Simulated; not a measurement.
A series of calculations on C2H6N

Part 1: Relaxation

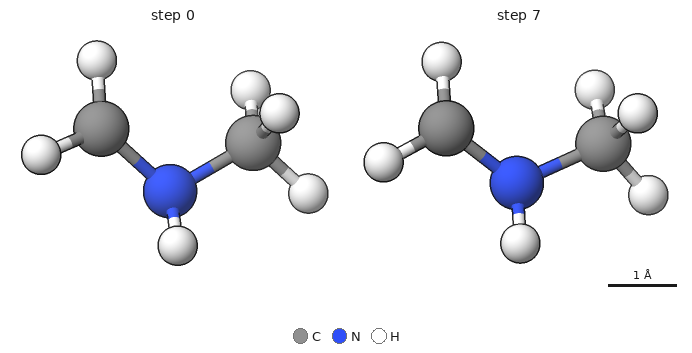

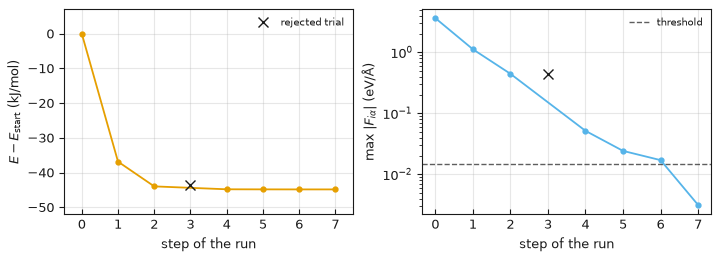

First and last geometry of a relaxation of C$_{2}$H$_{6}$N (multiplicity 2), with the history of the run. A ball-and-stick model, seen at a tilt.

The run was meant to prepare an end point of a later path (torsion) calculation, from a guessed geometry; whether the relaxed structure still is that end point isn't judged here.

Method: UKS PBE0/def2-SVP.

Input
```yaml
crystal:
  periodic: [false, false, false]
  atoms:
    - { symbol: C, position_ang: [-0.5959, 0.6176, -0.9924] }
    - { symbol: "N", position_ang: [-0.3394, 0.4618, 0.4171] }
    - { symbol: C, position_ang: [0.41, -0.7423, 0.6264] }
    - { symbol: H, position_ang: [-0.7435, -0.1694, -1.6719] }
    - { symbol: H, position_ang: [-0.7839, 1.6577, -1.4156] }
    - { symbol: H, position_ang: [0.1244, 1.2892, 0.8355] }
    - { symbol: H, position_ang: [-0.0655, -1.6328, 0.2984] }
    - { symbol: H, position_ang: [1.4531, -0.6765, 0.1309] }
    - { symbol: H, position_ang: [0.6291, -0.8516, 1.7545] }
magnetization:
  spin_polarized: true
  initial_magnetization: 1
basis:
  gaussian: { orbitals: def2-SVP }
hamiltonian:
  xc: pbe0
relax:
  f_tol: 0.015
  max_steps: 40
```

Command:
```bash
dft run input.yaml --threads 1 --pin off --max-ram 2048MiB --backend cpu --events-out ev --progress --plain --runs-dir out
```

**Read the history and describe the run.**

It converged. Over 6 accepted moves (7 points after the start) the energy falls by 44.9 kJ/mol. Largest force component: 3.6 eV/Å at the start, 0.0031 eV/Å at the end. The line search rejected the trial step at point 3 of the run, counted from 0. The atom that moves furthest after the best rigid fit is H5 (0.22 Å). Largest moves by element: H 0.22 Å, N 0.20 Å, C 0.14 Å. Among the contacts that change: C1–N2 1.441 → 1.381 Å, C3–H9 1.154 → 1.100 Å, C3–H8 1.157 → 1.109 Å, C1–H5 1.139 → 1.092 Å. Bond angles that change, for instance: C1–N2–C3 109.1° → 119.9°, N2–C1–H4 125.2° → 116.4°, N2–C3–H7 115.2° → 109.6°. The run took of the order of 23 core-seconds on a shared host.

```csv
step,"E − E(0), kJ/mol","largest force component, eV/Å",note
0,0.00,3.6284,
1,-36.85,1.1205,
2,-43.98,0.4440,
3,-43.66,0.4385,rejected
4,-44.82,0.0516,
5,-44.84,0.0242,
6,-44.85,0.0171,
7,-44.85,0.0031,
```

Part 2: Relaxation

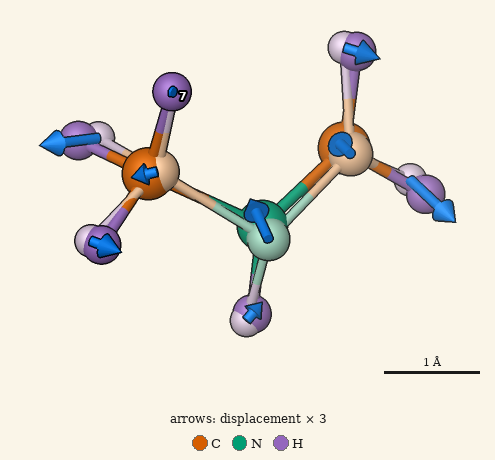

A relaxation of C2H6N (multiplicity 2). The starting structure is drawn faded, the final one solid; blue arrows show the displacements, magnified 3 times. The two geometries are superimposed by the best rigid fit.

A ball-and-stick model, seen at a tilt.

The run was meant to prepare an end point of a later path (torsion) calculation, from a guessed geometry; whether the relaxed structure still is that end point isn't judged here.

All numbers below come from UKS PBE0/def2-SVP. (collinear spin; force threshold 0.015 eV/Å; at most 40 steps)

What did the optimiser do to the structure, and how much energy did it gain?

Answer. The energy falls by 11.1 kcal/mol in 5 geometry steps. Largest force component: 3 eV/Å at the start, 0.014 eV/Å at the end. The atom that moves furthest after the best rigid fit is an H atom (0.28 Å). Largest moves by element: H 0.28 Å, N 0.24 Å, C 0.18 Å. Among the contacts that change: C–N 1.441 → 1.381 Å, C–H 1.154 → 1.100 Å, C–H 1.139 → 1.094 Å, C–H 1.050 → 1.092 Å. Among the angles between lasting bonds that change: C–N–C 109.1° → 120.0°, N–C–H 125.2° → 116.6°, N–C–H 115.2° → 109.6°. The run took roughly 18 core-seconds on a shared host.

Part 3: Path

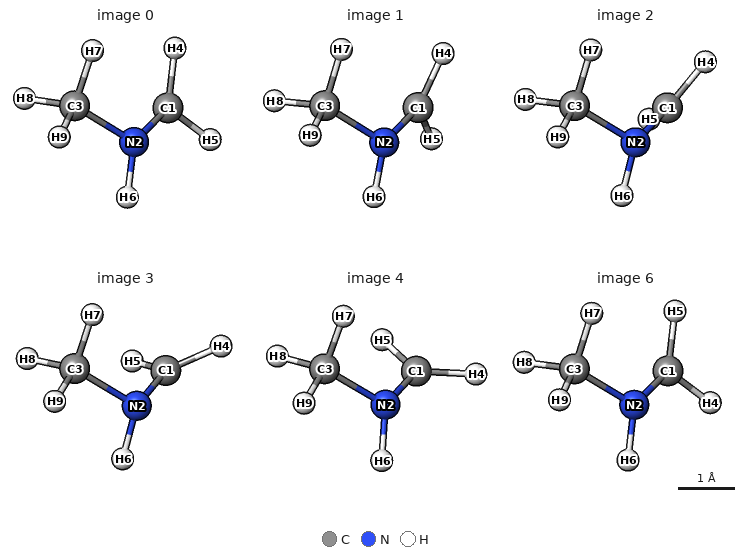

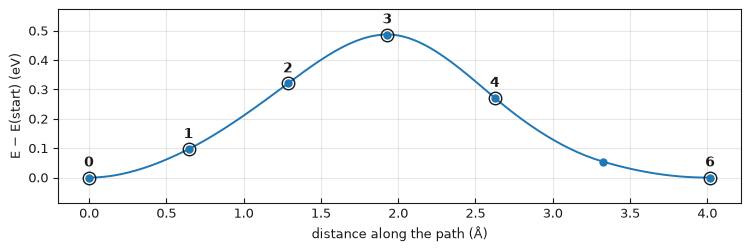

NEB run on C2H6N (multiplicity 2). Images are numbered from 0 (start) to 6 (end). Style: ball-and-stick. Shown from a free direction.

Method: UKS PBE0/def2-SVP. Run with 5 movable images; climbing image; force threshold 0.05 eV/Å; iteration limit 60; starting path through a guess of the saddle point.

Describe the mechanism and the energy profile.

The motion is a rotation about the C1–N2 bond. No bond forms or breaks between the ends. Among the angles between lasting bonds that change up to the highest image: N2–C1–H5 116.6° → 121.7°, C1–N2–C3 119.9° → 115.1°. The two ends have the same energy, and the highest point, image 3, lies 0.49 eV above the start. The band converged in 7 iterations. The largest component of the band force went from 29 to 0.045 eV/Å. The climbing image converged on the top of the path. Its vibrational analysis gives one imaginary mode (496i cm⁻¹), as a transition state must have.
